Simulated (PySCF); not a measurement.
# Run report: C$_{4}$H$_{6}$ClF, NMR shielding calculation

The run: NMR shielding calculation of C$_{4}$H$_{6}$ClF. Method and program: GIAO PBE0/3-21G NMR shielding, non-relativistic, IEF-PCM benzene (PySCF 2.14.0).

The geometry comes from this level: GFN2-xTB. It belongs to a series of runs on one base structure; here: solvent benzene; PBE0/3-21G; aux def2-universal-jkfit; guess huckel. Figures and captions count atoms from 1; the log counts them from 0 in places.

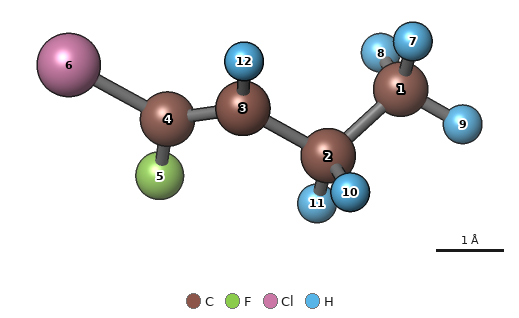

**Figure 1.** The input geometry (ball-and-stick view, seen at a tilt; atoms are numbered from 1 in the order of the input).

Input file
```
{"job": {"kind": "nmr", "xc": "PBE0", "basis": "3-21G", "solvent": "benzene", "pop": true, "scf": {"aux": "def2-universal-jkfit", "guess": "huckel"}}, "charge": 0, "multiplicity": 1}
C     -1.413771    -0.767679     0.382515
C     -0.611996     0.212313    -0.473081
C      0.642088     0.630006     0.229093
C      1.860280     0.382348    -0.217860
F      2.091840    -0.256345    -1.374755
Cl     3.322111     0.831467     0.570664
H     -1.671067    -0.319247     1.338861
H     -0.836628    -1.669679     0.569123
H     -2.332077    -1.044012    -0.128663
H     -1.217858     1.101958    -0.661446
H     -0.367566    -0.246360    -1.431023
H      0.535844     1.144545     1.170545
```

The first line tells a small driver script what to run in PySCF; the rest is the geometry in Å.

Run as:
```bash
OMP_NUM_THREADS=1 python <driver script> task.json out
```

What the program printed
```
final grid: 100416 points
cycle   1  E = -707.7450409938  dE =  1.462e+00  |g| = 4.392e+00  |ddm| = 7.450e+00
cycle   2  E = -706.5665361869  dE =  1.179e+00  |g| = 4.789e+00  |ddm| = 1.046e+01
cycle   3  E = -711.8232438807  dE = -5.257e+00  |g| = 8.242e-01  |ddm| = 8.248e+00
cycle   4  E = -711.8008022624  dE =  2.244e-02  |g| = 8.619e-01  |ddm| = 1.638e+00
cycle   5  E = -712.0021293566  dE = -2.013e-01  |g| = 6.856e-02  |ddm| = 9.657e-01
cycle   6  E = -712.0027677205  dE = -6.384e-04  |g| = 3.979e-02  |ddm| = 1.314e-01
cycle   7  E = -712.0031603993  dE = -3.927e-04  |g| = 2.478e-03  |ddm| = 5.193e-02
cycle   8  E = -712.0031618425  dE = -1.443e-06  |g| = 9.223e-04  |ddm| = 4.243e-03
cycle   9  E = -712.0031620407  dE = -1.982e-07  |g| = 2.486e-04  |ddm| = 1.210e-03
cycle  10  E = -712.0031620548  dE = -1.409e-08  |g| = 8.049e-05  |ddm| = 2.846e-04
cycle  11  E = -712.0031620562  dE = -1.349e-09  |g| = 1.991e-05  |ddm| = 8.277e-05
cycle  12  E = -712.0031620563  dE = -1.035e-10  |g| = 2.931e-06  |ddm| = 2.902e-05
converged SCF energy = -712.0031620563

GIAO shielding tensors (ppm)
atom      isotropic    diamagn.    paramagn.     s11        s22        s33       span
  0 C      193.698     245.588     -51.890    184.497    187.952    208.645     24.148
  1 C      187.693     241.672     -53.979    172.098    193.545    197.436     25.338
  2 C      106.237     252.142    -145.905     28.481    126.439    163.792    135.311
  3 C       69.986     254.722    -184.737      1.893     81.010    127.054    125.161
  4 F      277.411     472.591    -195.181    217.718    302.006    312.507     94.789
  5 Cl     766.306    1138.842    -372.536    596.643    654.797   1047.479    450.836
  6 H       32.031      29.802       2.229     27.713     30.198     38.183     10.470
  7 H       32.055      29.204       2.852     27.530     30.968     37.668     10.139
  8 H       31.909      30.274       1.635     27.184     29.071     39.471     12.288
  9 H       31.105      30.510       0.595     25.690     29.675     37.951     12.261
 10 H       30.627      30.666      -0.040     25.178     31.237     35.465     10.287
 11 H       28.124      30.101      -1.977     25.214     27.930     31.229      6.016
```

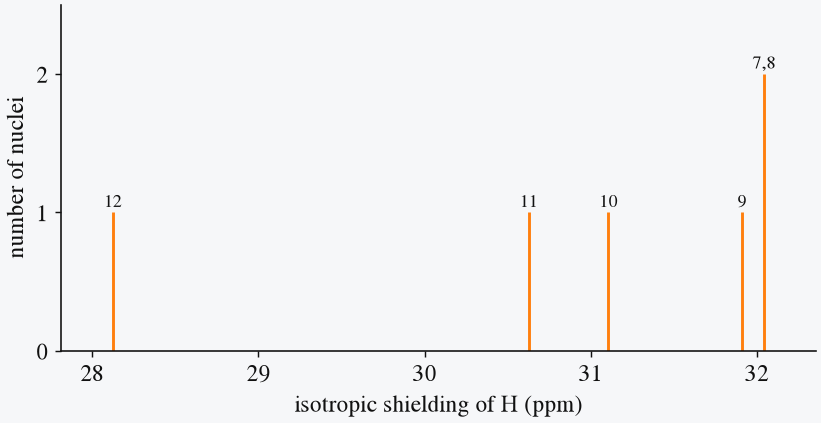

**Figure 2.** Isotropic shieldings of the hydrogen nuclei in this fixed geometry, labelled by atom number; shielding grows to the right, so chemical shift grows to the left. The least shielded is H12 (28.1 ppm), the most shielded H8 (32.1 ppm).

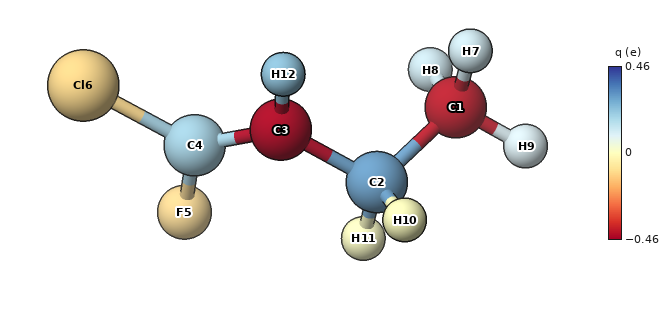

**Figure 3.** ESP-fitted charges, as the colour of each atom (ball-and-stick view, seen at a tilt; atoms are numbered from 1 in the order of the input). By element: C −0.44 to +0.30, F −0.10, Cl −0.10 and H 0.00 to +0.22 e.

Results in brief

```csv
quantity,value
outcome,converged
total energy,−712.003162 hartree
HOMO,−7.11 eV
LUMO,0.64 eV
dipole moment,2.31 D
"isotropic shielding, C",70.0 to 193.7 ppm
"isotropic shielding, F",277.4 ppm
"isotropic shielding, Cl",766.3 ppm
"isotropic shielding, H",28.1 to 32.1 ppm
hardware,"1 CPU thread, shared host"
wall time,6.5 s
peak memory,0.64 GiB
```

Settings chosen away from the usual ones: solvent benzene; PBE0/3-21G; aux def2-universal-jkfit; guess huckel.
